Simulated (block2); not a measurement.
**DMRG/STO-3G run of O2F (SMILES [O]OF)**

What is the vertical ionisation energy of O2F at DMRG/STO-3G? 

The calculation is run with block2 0.5.4.

2 further runs of the same task are left out: 2 set aside as unsound or not needed.

## 1. The system as given

O2F has 3 atoms, charge 0, and is taken as a doublet. As SMILES, `[O]OF`. The shape is that of a GFN2-xTB optimisation.

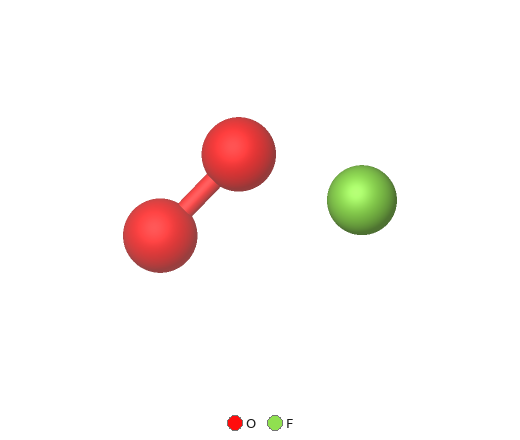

The structure, seen from a chosen angle (oxygen red, fluorine green).

## 2. A single-point energy at DMRG/STO-3G

prepare.py reads:

```python
from pyscf import ao2mo, cc, dft, gto, mcscf, mp, scf
from pyscf.tools import fcidump

geom = """
O
O 1 1.19371
F 2 1.563004 1 113.04017
"""
mol = gto.M(
    atom=geom,
    basis="sto-3g",
    spin=1,
    verbose=3,
    max_memory=2000,
)
print("nao = %d" % (mol.nao))
mf = scf.ROHF(mol)
mf.conv_tol = 1e-10
mf.max_cycle = 200
mf.kernel()
if not mf.converged:
    mf = mf.newton().run(mf.mo_coeff, mf.mo_occ)
print(f"E(SCF) = {mf.e_tot:.10f}")
# MP2, CCSD and CCSD(T) with the same frozen core
ref = scf.UHF(mol).run(mf.make_rdm1(), conv_tol=1e-10)
pt = mp.MP2(ref, frozen=3).run()
mycc = cc.CCSD(ref, frozen=3)
mycc.max_cycle = 150
mycc.kernel()
print("MP2 total energy = %.10f" % (pt.e_tot))
if mycc.converged:
    print(f"E(CCSD) = {mycc.e_tot:.10f}")
    print("CCSD(T) total energy = %.10f" % (mycc.e_tot + mycc.ccsd_t()))
# a few density functionals on the same geometry and basis
ks = dft.UKS(mol, xc="blyp").set(conv_tol=1e-9, verbose=3).run(mf.make_rdm1())
if ks.converged:
    print("E(BLYP) = %.8f" % (ks.e_tot))
ks = dft.UKS(mol, xc="tpss").set(conv_tol=1e-9, verbose=3).run(mf.make_rdm1())
if ks.converged:
    print(f"E(TPSS) = {ks.e_tot:.8f}")
ks = dft.UKS(mol, xc="tpssh").set(conv_tol=1e-9, verbose=3).run(mf.make_rdm1())
if ks.converged:
    print("E(TPSSh) = %.8f" % (ks.e_tot))
# CCSD natural orbitals
occ_no, mo = mcscf.addons.make_natural_orbitals(cc.CCSD(mf.to_uhf(), frozen=3).run())
mf.mo_coeff = mo
# write the integrals of the correlated orbitals
cas = mcscf.CASCI(mf, 12, 19)
h1, ecore = cas.get_h1eff()
fcidump.from_integrals("FCIDUMP", h1, cas.get_h2eff(), 12, 19, nuc=ecore, ms=1)
# exact diagonalisation in the same space
ci = mcscf.CASCI(mf, 12, (10, 9))
ci.fix_spin_(ss=0.75)
ci.fcisolver.conv_tol = 1e-10
ci.fcisolver.max_cycle = 200
ci.kernel()
print("E(FCI) = %.10f" % (ci.e_tot))
```

dmrg.conf reads:

```
sym c1
orbitals FCIDUMP
nelec 19
spin 1
irrep 1
occ 2 2 2 2 2 2 2 2 2 1 0 0
cbias 0.2
schedule
0 25 1E-08 1E-03
4 50 1E-08 1E-04
7 75 1E-08 1E-04
9 100 1E-08 1E-05
11 100 1E-09 0.0
end
maxiter 17
sweep_tol 1E-07
noreorder
mem 2g
num_thrds 1
prefix ./tmp
outputlevel 1
onepdm
```

Command:

```sh
$ python prepare.py && block2main dmrg.conf
```

What it wrote:

```text
$ python prepare.py
nao = 15
converged SCF energy = -245.54997010661
E(SCF) = -245.5499701066
converged SCF energy = -245.550606048827  <S^2> = 0.75394259  2S+1 = 2.0039387
E(UMP2) = -245.662372367331  E_corr = -0.111766318503031
E(SCS-UMP2) = -245.670259312701  E_corr = -0.119653263873729
E(UCCSD) = -245.7137123537888  E_corr = -0.1631063049612973
MP2 total energy = -245.6623723673
E(CCSD) = -245.7137123538
UCCSD(T) correction = -0.00693358933840534
CCSD(T) total energy = -245.7206459431
converged SCF energy = -246.53312092873  <S^2> = 0.75315475  2S+1 = 2.0031523
E(BLYP) = -246.53312093
converged SCF energy = -246.661047781672  <S^2> = 0.75303238  2S+1 = 2.0030301
E(TPSS) = -246.66104778
converged SCF energy = -246.636398207946  <S^2> = 0.75983475  2S+1 = 2.0098107
E(TPSSh) = -246.63639821
E(UCCSD) = -245.7137623478104  E_corr = -0.1637922412008418
CASCI E = -245.725169238359  E(CI) = -93.9783734667954  S^2 = 0.7500000
E(FCI) = -245.7251692384

$ block2main dmrg.conf

********************************** INPUT START **********************************
sym                                                             c1
orbitals                                                   FCIDUMP
nelec                                                           19
spin                                                             1
irrep                                                            1
occ                                        2 2 2 2 2 2 2 2 2 1 0 0
cbias                                                          0.2
maxiter                                                         17
sweep_tol                                                    1E-07
noreorder
mem                                                             2g
num_thrds                                                        1
prefix                                                       ./tmp
outputlevel                                                      1
onepdm
schedule                  Sweep   0-   3 : Mmps =    25 Noise =     0.001 DavTol =     1e-08
                          Sweep   4-   6 : Mmps =    50 Noise =    0.0001 DavTol =     1e-08
                          Sweep   7-   8 : Mmps =    75 Noise =    0.0001 DavTol =     1e-08
                          Sweep   9-  10 : Mmps =   100 Noise =     1e-05 DavTol =     1e-08
                          Sweep  11-  16 : Mmps =   100 Noise =         0 DavTol =     1e-09
********************************** INPUT END   **********************************

SPIN ADAPTED - REAL DOMAIN - DOUBLE PREC
qc mpo type =  QCTypes.Conventional
 UseMainStack = 0 MinDiskUsage = 1 MinMemUsage = 0 IBuf = 0 OBuf = 0
 FPCompression: prec = 1.00e-16 chunk = 1024
 IMain = 0 B / 134 MB DMain = 0 B / 687 MB ISeco = 0 B / 57.2 MB DSeco = 0 B / 1.01 GB
 OpenMP = 1 TBB = 0 BLIS = 0 MKL = GNU 2024.0.2 SeqType = Tasked AlignType = None MKLIntLen = 4
 THREADING = 2 layers : Global | Operator BatchedGEMM
 NUMBER : Global = 1 Operator = 1 Quanta = 0 MKL = 1
 COMPLEX = 1 SINGLE-PREC = 1 KSYMM = 0
read integral finished 0.04586212799995337
integral sym error =            0
MinMPOMemUsage =  False
MPS =  CCRRRRRRRRRR 0 2 < N=19 S=1/2 PG=0 >
GS INIT MPS BOND DIMS =       1     3    10    29    31    29    30    31    30    27    15     4     1
pre-mpo memory usage =  166 MB
build mpo start ...
build mpo finished ... Tread = 0.000 Twrite = 0.000 T = 0.045
simpl mpo start ...
simpl mpo finished ... Tread = 0.000 Twrite = 0.000 T = 0.078
GS MPO BOND DIMS =      17    24    35    50    69    92    69    50    35    24    16     1
build 1pdm mpo 0.2510070779999296
build identity mpo 0.25638196599993535
memory usage =  176 MB
para mpo finished 0.25761727700000847
env init finished 0.41091141399988373

Sweep =    0 | Direction =  forward | Bond dimension =   25 | Noise =  1.00e-03 | Dav threshold =  1.00e-08
Time elapsed =      1.616 | E =    -245.6572948252 | DW = 3.29783e-04

Sweep =    1 | Direction = backward | Bond dimension =   25 | Noise =  1.00e-03 | Dav threshold =  1.00e-08
Time elapsed =      2.166 | E =    -245.7163103991 | DE = -5.90e-02 | DW = 2.84636e-04

Sweep =    2 | Direction =  forward | Bond dimension =   25 | Noise =  1.00e-03 | Dav threshold =  1.00e-08
Time elapsed =      2.637 | E =    -245.7203040701 | DE = -3.99e-03 | DW = 1.74580e-04

Sweep =    3 | Direction = backward | Bond dimension =   25 | Noise =  1.00e-03 | Dav threshold =  1.00e-08
Time elapsed =      3.303 | E =    -245.7207866337 | DE = -4.83e-04 | DW = 5.62325e-04

Sweep =    4 | Direction =  forward | Bond dimension =   50 | Noise =  1.00e-04 | Dav threshold =  1.00e-08
Time elapsed =      4.328 | E =    -245.7218266116 | DE = -1.04e-03 | DW = 2.77574e-06

Sweep =    5 | Direction = backward | Bond dimension =   50 | Noise =  1.00e-04 | Dav threshold =  1.00e-08
Time elapsed =      5.558 | E =    -245.7249428028 | DE = -3.12e-03 | DW = 3.41117e-05

Sweep =    6 | Direction =  forward | Bond dimension =   50 | Noise =  1.00e-04 | Dav threshold =  1.00e-08
Time elapsed =      6.509 | E =    -245.7250927673 | DE = -1.50e-04 | DW = 2.00598e-05

Sweep =    7 | Direction = backward | Bond dimension =   75 | Noise =  1.00e-04 | Dav threshold =  1.00e-08
Time elapsed =      7.509 | E =    -245.7251412534 | DE = -4.85e-05 | DW = 7.04151e-06

Sweep =    8 | Direction =  forward | Bond dimension =   75 | Noise =  1.00e-04 | Dav threshold =  1.00e-08
Time elapsed =      8.599 | E =    -245.7251623356 | DE = -2.11e-05 | DW = 1.30517e-06

Sweep =    9 | Direction = backward | Bond dimension =  100 | Noise =  1.00e-05 | Dav threshold =  1.00e-08
Time elapsed =     10.244 | E =    -245.7251686941 | DE = -6.36e-06 | DW = 2.10714e-07

Sweep =   10 | Direction =  forward | Bond dimension =  100 | Noise =  1.00e-05 | Dav threshold =  1.00e-08
Time elapsed =     11.620 | E =    -245.7251692273 | DE = -5.33e-07 | DW = 2.24531e-08

Sweep =   11 | Direction = backward | Bond dimension =  100 | Noise =  0.00e+00 | Dav threshold =  1.00e-09
Time elapsed =     13.175 | E =    -245.7251692376 | DE = -1.03e-08 | DW = 3.05574e-09

Final canonical form =  CRRRRRRRRRRR 0
DMRG Energy = -245.725169237583202
npdm string = ['(C+D)0']

Build NPDM MPO | Nsites =    12 | Nmaxops =  2 | SymbolFree = T | Cutoff = 0.00e+00
 Site =     0 /    12 .. L =        4 R =        1 M =            0 Tmid = 0.000 T = 0.000
 Site =     1 /    12 .. L =        4 R =       23 M =           23 Tmid = 0.000 T = 0.000
 Site =     2 /    12 .. L =        4 R =       21 M =           21 Tmid = 0.000 T = 0.000
 Site =     3 /    12 .. L =        4 R =       19 M =           19 Tmid = 0.000 T = 0.000
 Site =     4 /    12 .. L =        4 R =       17 M =           17 Tmid = 0.000 T = 0.000
 Site =     5 /    12 .. L =        4 R =       15 M =           15 Tmid = 0.000 T = 0.000
 Site =     6 /    12 .. L =        4 R =       13 M =           13 Tmid = 0.000 T = 0.000
 Site =     7 /    12 .. L =        4 R =       11 M =           11 Tmid = 0.000 T = 0.000
 Site =     8 /    12 .. L =        4 R =        9 M =            9 Tmid = 0.000 T = 0.000
 Site =     9 /    12 .. L =        4 R =        7 M =            7 Tmid = 0.000 T = 0.000
 Site =    10 /    12 .. L =        4 R =        5 M =            5 Tmid = 0.000 T = 0.000
 Site =    11 /    12 .. L =        1 R =        4 M =            4 Tmid = 0.000 T = 0.000
Ttotal =      0.001

Expectation | Direction =  forward | BRA bond dimension =  100 | KET bond dimension =  100
Time elapsed =      0.327
NPDM Sorting | Nsites =    12 | Nmaxops =  2 | DotSite = 2 | SymbolFree = T | Compressed = T | LowMem = F | Mem = 1.12 KB
Ttotal =      0.000

DMRG OCC =   1.999 1.999 1.999 1.992 1.996 1.959 1.961 1.964 1.785 1.046 0.259 0.042
```

Wall time 37 s (1 thread of Intel Xeon at 2.50GHz (Skylake/Cascade Lake), shared host); peak memory 0.2 GiB.

## 3. The singlet cation: the energy at DMRG/STO-3G

prepare.py reads:

```python
from pyscf import ao2mo, cc, dft, gto, mcscf, mp, scf
from pyscf.tools import fcidump

geom = [
    ("O", (0.949760, -0.292600, 0.491570)),
    ("O", (0.124690, 0.486900, 0.122000)),
    ("F", (-1.074440, -0.194290, -0.613560)),
]
mol = gto.M(
    atom=geom,
    basis="sto-3g",
    charge=1,
    spin=0,
    verbose=3,
    max_memory=2000,
)
print("nao                            = %d" % (mol.nao))
mf = scf.RHF(mol)
mf.conv_tol = 1e-10
mf.max_cycle = 200
mf.kernel()
if not mf.converged:
    mf = mf.newton().run(mf.mo_coeff, mf.mo_occ)
print("reference energy               = %.10f" % (mf.e_tot))
# MP2, CCSD and CCSD(T) with the same frozen core
ref = mf
pt = mp.MP2(ref, frozen=3).run()
mycc = cc.CCSD(ref, frozen=3)
mycc.max_cycle = 150
mycc.kernel()
print("E(MP2)                         = %.10f" % (pt.e_tot))
if mycc.converged:
    print(f"E(CCSD)                        = {mycc.e_tot:.10f}")
    print("E(CCSD(T))                     = %.10f" % (mycc.e_tot + mycc.ccsd_t()))
    print(f"T1 diagnostic                  = {mycc.get_t1_diagnostic():.4f}")
# a few density functionals on the same geometry and basis
ks = dft.RKS(mol, xc="blyp").set(conv_tol=1e-9, verbose=3).run()
if ks.converged:
    print(f"E(BLYP)                        = {ks.e_tot:.8f}")
ks = dft.RKS(mol, xc="tpss").set(conv_tol=1e-9, verbose=3).run()
if ks.converged:
    print(f"E(TPSS)                        = {ks.e_tot:.8f}")
ks = dft.RKS(mol, xc="tpssh").set(conv_tol=1e-9, verbose=3).run()
if ks.converged:
    print(f"E(TPSSh)                       = {ks.e_tot:.8f}")
# natural orbitals of MP2 give a compact matrix product state
occ_no, mo = mcscf.addons.make_natural_orbitals(mp.MP2(mf, frozen=3).run())
mf.mo_coeff = mo
# write the integrals of the correlated orbitals
cas = mcscf.CASCI(mf, 12, 18)
h1, ecore = cas.get_h1eff()
fcidump.from_integrals("FCIDUMP", h1, cas.get_h2eff(), 12, 18, nuc=ecore, ms=0)
# exact diagonalisation in the same space
ci = mcscf.CASCI(mf, 12, (9, 9))
ci.fix_spin_(ss=0)
ci.fcisolver.conv_tol = 1e-10
ci.fcisolver.max_cycle = 200
ci.kernel()
print("exact diagonalisation          = %.10f" % (ci.e_tot))
```

dmrg.conf reads:

```
sym c1
orbitals FCIDUMP
nelec 18
spin 0
irrep 1
occ 2 2 2 2 2 2 2 2 2 0 0 0
cbias 0.2
schedule
0 50 1E-07 1E-04
4 100 1E-07 1E-05
6 100 1E-08 0.0
end
maxiter 12
sweep_tol 1E-06
fiedler
mem 2g
num_thrds 1
prefix ./tmp
outputlevel 1
onepdm
```

Command:

```sh
$ python prepare.py && block2main dmrg.conf
```

What it wrote:

```text
$ python prepare.py
nao                            = 15
converged SCF energy = -245.18237373433
reference energy               = -245.1823737343
E(RMP2) = -245.37056772106  E_corr = -0.188193986729668
E(SCS-RMP2) = -245.378353301335  E_corr = -0.195979567005168
E(CCSD) = -245.4183783063416  E_corr = -0.2360045720113612
E(MP2)                         = -245.3705677211
E(CCSD)                        = -245.4183783063
CCSD(T) correction = -0.0129706670781937
E(CCSD(T))                     = -245.4313489734
T1 diagnostic                  = 0.0575
converged SCF energy = -246.220732078745
E(BLYP)                        = -246.22073208
converged SCF energy = -246.338026591031
E(TPSS)                        = -246.33802659
converged SCF energy = -246.297760914876
E(TPSSh)                       = -246.29776091
E(RMP2) = -245.37056772106  E_corr = -0.188193986729668
E(SCS-RMP2) = -245.378353301335  E_corr = -0.195979567005168
CASCI E = -245.440439674560  E(CI) = -93.6925193949907  S^2 = 0.0000000
exact diagonalisation          = -245.4404396746

$ block2main dmrg.conf

********************************** INPUT START **********************************
sym                                                             c1
orbitals                                                   FCIDUMP
nelec                                                           18
spin                                                             0
irrep                                                            1
occ                                        2 2 2 2 2 2 2 2 2 0 0 0
cbias                                                          0.2
maxiter                                                         12
sweep_tol                                                    1E-06
fiedler
mem                                                             2g
num_thrds                                                        1
prefix                                                       ./tmp
outputlevel                                                      1
onepdm
schedule                  Sweep   0-   3 : Mmps =    50 Noise =    0.0001 DavTol =     1e-07
                          Sweep   4-   5 : Mmps =   100 Noise =     1e-05 DavTol =     1e-07
                          Sweep   6-  11 : Mmps =   100 Noise =         0 DavTol =     1e-08
********************************** INPUT END   **********************************

SPIN ADAPTED - REAL DOMAIN - DOUBLE PREC
qc mpo type =  QCTypes.Conventional
 UseMainStack = 0 MinDiskUsage = 1 MinMemUsage = 0 IBuf = 0 OBuf = 0
 FPCompression: prec = 1.00e-16 chunk = 1024
 IMain = 0 B / 134 MB DMain = 0 B / 687 MB ISeco = 0 B / 57.2 MB DSeco = 0 B / 1.01 GB
 OpenMP = 1 TBB = 0 BLIS = 0 MKL = GNU 2024.0.2 SeqType = Tasked AlignType = None MKLIntLen = 4
 THREADING = 2 layers : Global | Operator BatchedGEMM
 NUMBER : Global = 1 Operator = 1 Quanta = 0 MKL = 1
 COMPLEX = 1 SINGLE-PREC = 1 KSYMM = 0
using fiedler reorder =  [ 9  8 11  6  4  5  1  7 10  2  0  3]
read integral finished 0.02329371199994057
integral sym error =            0
MinMPOMemUsage =  False
MPS =  CCRRRRRRRRRR 0 2 < N=18 S=0 PG=0 >
GS INIT MPS BOND DIMS =       1     3    10    35    56    55    54    52    55    35    10     3     1
pre-mpo memory usage =  168 MB
build mpo start ...
build mpo finished ... Tread = 0.000 Twrite = 0.000 T = 0.021
simpl mpo start ...
simpl mpo finished ... Tread = 0.000 Twrite = 0.000 T = 0.064
GS MPO BOND DIMS =      16    24    35    50    69    92    69    50    35    24    17     1
build 1pdm mpo 0.1796918589998313
build identity mpo 0.1840808570000263
memory usage =  178 MB
para mpo finished 0.18710841300003267
env init finished 0.39397666599984404

Sweep =    0 | Direction =  forward | Bond dimension =   50 | Noise =  1.00e-04 | Dav threshold =  1.00e-07
Time elapsed =      1.340 | E =    -245.4272614693 | DW = 5.96760e-06

Sweep =    1 | Direction = backward | Bond dimension =   50 | Noise =  1.00e-04 | Dav threshold =  1.00e-07
Time elapsed =      2.932 | E =    -245.4394181859 | DE = -1.22e-02 | DW = 2.97996e-05

Sweep =    2 | Direction =  forward | Bond dimension =   50 | Noise =  1.00e-04 | Dav threshold =  1.00e-07
Time elapsed =      3.836 | E =    -245.4399255215 | DE = -5.07e-04 | DW = 4.45504e-05

Sweep =    3 | Direction = backward | Bond dimension =   50 | Noise =  1.00e-04 | Dav threshold =  1.00e-07
Time elapsed =      4.554 | E =    -245.4400705775 | DE = -1.45e-04 | DW = 4.36809e-05

Sweep =    4 | Direction =  forward | Bond dimension =  100 | Noise =  1.00e-05 | Dav threshold =  1.00e-07
Time elapsed =      5.877 | E =    -245.4404172326 | DE = -3.47e-04 | DW = 3.97913e-07

Sweep =    5 | Direction = backward | Bond dimension =  100 | Noise =  1.00e-05 | Dav threshold =  1.00e-07
Time elapsed =      7.344 | E =    -245.4404334402 | DE = -1.62e-05 | DW = 1.09634e-06

Sweep =    6 | Direction =  forward | Bond dimension =  100 | Noise =  0.00e+00 | Dav threshold =  1.00e-08
Time elapsed =      8.611 | E =    -245.4404349714 | DE = -1.53e-06 | DW = 9.17181e-07

Sweep =    7 | Direction = backward | Bond dimension =  100 | Noise =  0.00e+00 | Dav threshold =  1.00e-08
Time elapsed =      9.578 | E =    -245.4404357560 | DE = -7.85e-07 | DW = 9.48604e-07

Final canonical form =  CRRRRRRRRRRR 0
DMRG Energy = -245.440435755952933
npdm string = ['(C+D)0']

Build NPDM MPO | Nsites =    12 | Nmaxops =  2 | SymbolFree = T | Cutoff = 0.00e+00
 Site =     0 /    12 .. L =        4 R =        1 M =            0 Tmid = 0.000 T = 0.000
 Site =     1 /    12 .. L =        4 R =       23 M =           23 Tmid = 0.000 T = 0.000
 Site =     2 /    12 .. L =        4 R =       21 M =           21 Tmid = 0.000 T = 0.000
 Site =     3 /    12 .. L =        4 R =       19 M =           19 Tmid = 0.000 T = 0.000
 Site =     4 /    12 .. L =        4 R =       17 M =           17 Tmid = 0.000 T = 0.000
 Site =     5 /    12 .. L =        4 R =       15 M =           15 Tmid = 0.000 T = 0.000
 Site =     6 /    12 .. L =        4 R =       13 M =           13 Tmid = 0.000 T = 0.000
 Site =     7 /    12 .. L =        4 R =       11 M =           11 Tmid = 0.000 T = 0.000
 Site =     8 /    12 .. L =        4 R =        9 M =            9 Tmid = 0.000 T = 0.000
 Site =     9 /    12 .. L =        4 R =        7 M =            7 Tmid = 0.000 T = 0.000
 Site =    10 /    12 .. L =        4 R =        5 M =            5 Tmid = 0.000 T = 0.000
 Site =    11 /    12 .. L =        1 R =        4 M =            4 Tmid = 0.000 T = 0.000
Ttotal =      0.000

Expectation | Direction =  forward | BRA bond dimension =  100 | KET bond dimension =  100
Time elapsed =      0.169
NPDM Sorting | Nsites =    12 | Nmaxops =  2 | DotSite = 2 | SymbolFree = T | Compressed = T | LowMem = F | Mem = 1.12 KB
Ttotal =      0.000

DMRG OCC =   1.998 1.998 1.997 1.724 1.989 1.860 1.948 1.794 1.882 0.400 0.363 0.047
```

Wall time 29 s (1 thread of Intel Xeon at 2.50GHz (Skylake/Cascade Lake), shared host); peak memory 0.2 GiB.

## 4. Outcome

Level: DMRG/STO-3G, 3 core orbitals frozen.

```
                                          quantity          value
                  run 1, DMRG/STO-3G: total energy  -245.72517 Eh
                      singlet cation: total energy  -245.44044 Eh
    singlet cation: T1 diagnostic of the CCSD step          0.058
vertical ionisation energy (to the singlet cation)       7.748 eV
```

**Reading.** The vertical ionisation energy comes to 7.75 eV (748 kJ/mol). Only the singlet of the ionised species was computed; a triplet could lie lower. In a minimal basis such a difference can be off by several eV, whatever the method. The T1 diagnostic (singlet cation) of 0.058 is above the customary mark for such species, so a single reference may not serve.
